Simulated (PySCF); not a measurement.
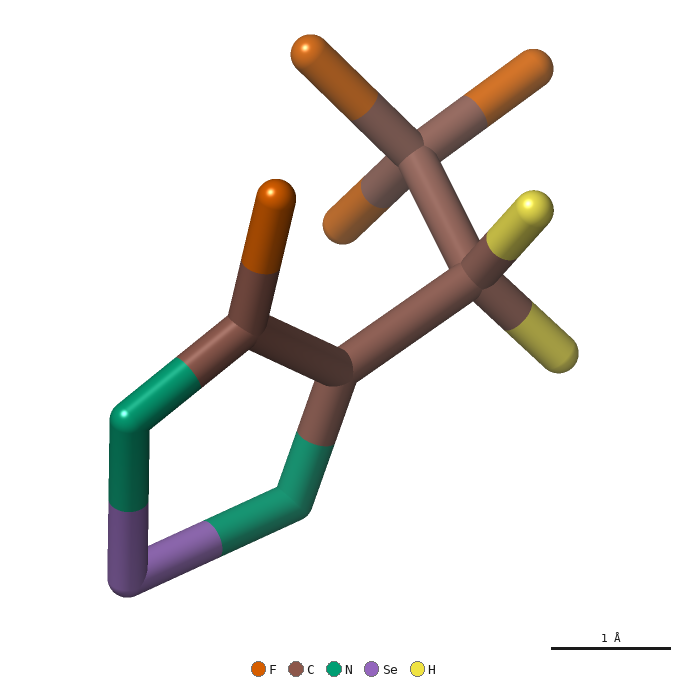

The geometry was computed by an optimisation with GFN2-xTB. No frequency run is at hand to confirm it as a minimum.

Give the formula.

Answer. C₄H₂F₄N₂Se, 13 atoms: 4 carbon, 2 hydrogen, 4 fluorine, 2 nitrogen and 1 selenium.

Count the bonded pairs by element.

Answer. 4 C–F, 3 C–C, 2 C–N, 2 N–Se, 2 C–H.

Name some functional groups or characteristic bonds that it holds.

Answer. Among them: C–F bond.

Describe its rings.

Answer. Independent rings (smallest set): 1 of 5 members, 1 of them aromatic.

Which point group does it belong to?

Answer. C1.

More results for the same structure follow; atom numbers are the same in all pictures, views and colours differ.

### NMR shielding

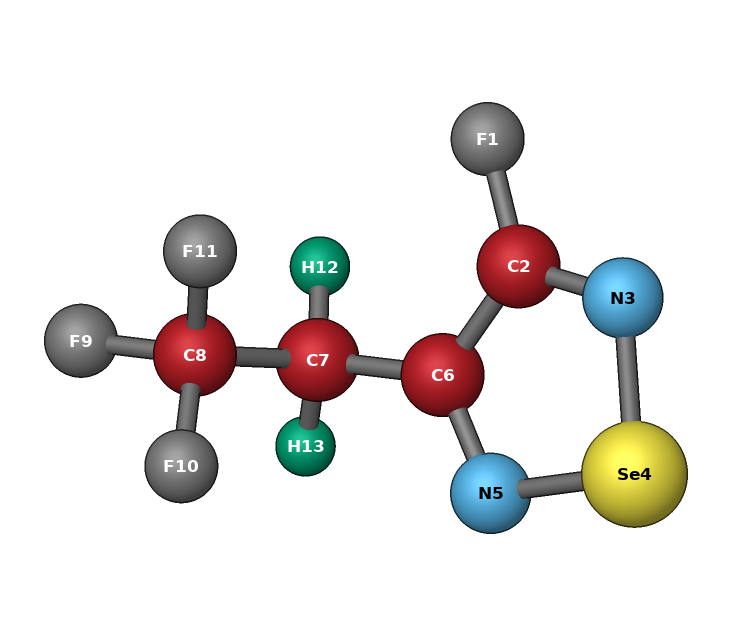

No frequency run is at hand to confirm it as a minimum. Properties computed with GIAO PBE0/pcSseg-1 NMR shielding, non-relativistic, gas phase (PySCF 2.14.0). Principal shieldings σ11 ≤ σ22 ≤ σ33, span Ω = σ33 − σ11, skew κ = 3(σiso − σ22)/Ω.

Which N atom has the most anisotropic shielding?

Answer. N5, with a span of 707 ppm.

Give the shielding tensors of the N atoms.

| atom | σ11 | σ22 | σ33 | σiso | Ω | κ |
| --- | --- | --- | --- | --- | --- | --- |
| N3 | −364.7 | −136.1 | 196.1 | −101.6 | 560.8 | 0.18 |
| N5 | −514.5 | −218.3 | 192.7 | −180.1 | 707.2 | 0.16 |

Shieldings and span in ppm.

### Ring current

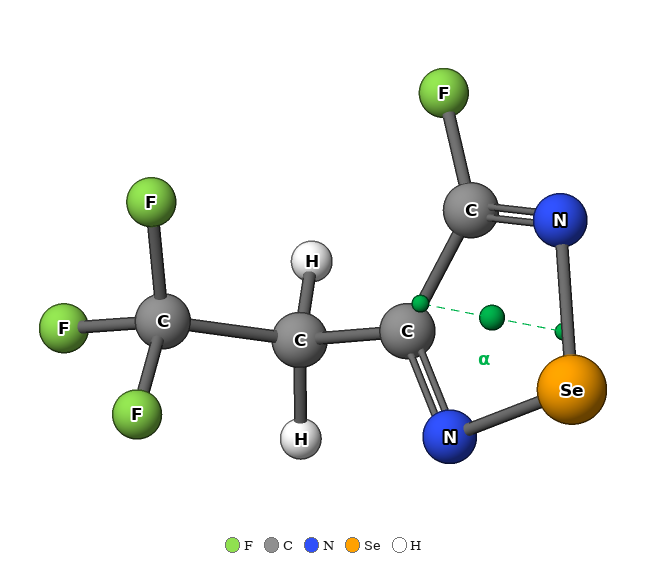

The small points mark where nucleus-independent chemical shifts (NICS) were computed: at the centre of each lettered ring and 1 Å above and below it. No frequency run is at hand to confirm it as a minimum. Properties computed with GIAO PBE0/pcSseg-1 NMR shielding, non-relativistic, gas phase (PySCF 2.14.0).

Give NICS(0), NICS(1) and the out-of-plane component NICS(1)zz for each ring (means of the two sides).

```csv
ring,members,NICS(0),NICS(1),NICS(1)zz
α,C2N2Se,−12.5,−10.9,−25.8
```

Values in ppm.

What do the values say about the ring currents?

Answer. Ring α: diatropic, as in an aromatic ring. NICS is one index among several.

### Quadrupole coupling

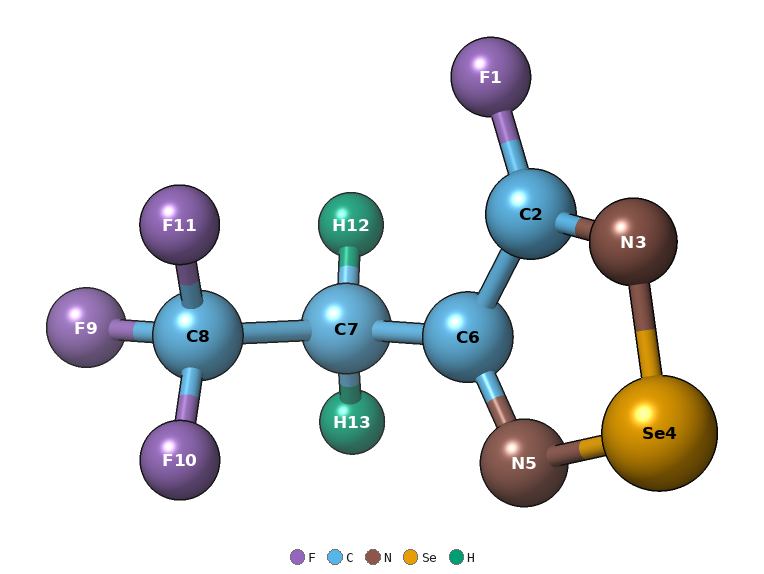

No frequency run is at hand to confirm it as a minimum. Electric field gradients from the ground-state density, PBE0/pcSseg-1 (PySCF 2.14.0), non-relativistic apart from any core potentials.

Give the largest field-gradient component, the quadrupole coupling constant and the asymmetry for 14N at N3 (Q = 20.44 mb), 14N at N5 (Q = 20.44 mb).

| atom | V_zz (a.u.) | e²qQ/h (MHz) | η |
| --- | --- | --- | --- |
| N3 | −0.884 | −4.25 | 0.17 |
| N5 | −1.003 | −4.82 | 0.04 |

### Dipole moment

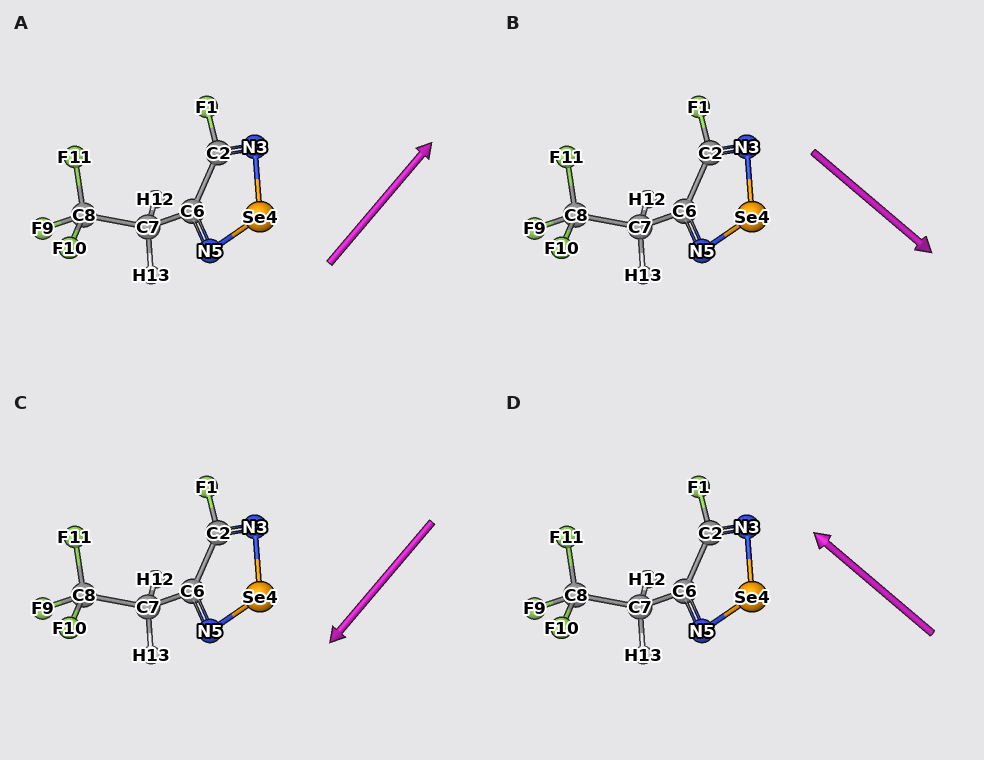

The same molecule four times, each with an arrow. No frequency run is at hand to confirm it as a minimum. Properties computed with PBE0/pcSseg-1, gas phase (PySCF 2.14.0).

Which arrow points along the dipole moment, from the negative to the positive end?

Answer. B. The dipole moment is 2.18 D; it points from the side of F11 to the side of Se4, N5 (the outermost atoms at the two ends).

The geometry is semi-empirical. Around Se such bond lengths and angles can be off by a tenth of an ångström or more and by several degrees, and values that hang on the shape move with them.

The PBE0/pcSseg-1 NMR shielding run behind this (13 atoms in its input) needed 38 s (wall time) on one thread (processor not recorded).
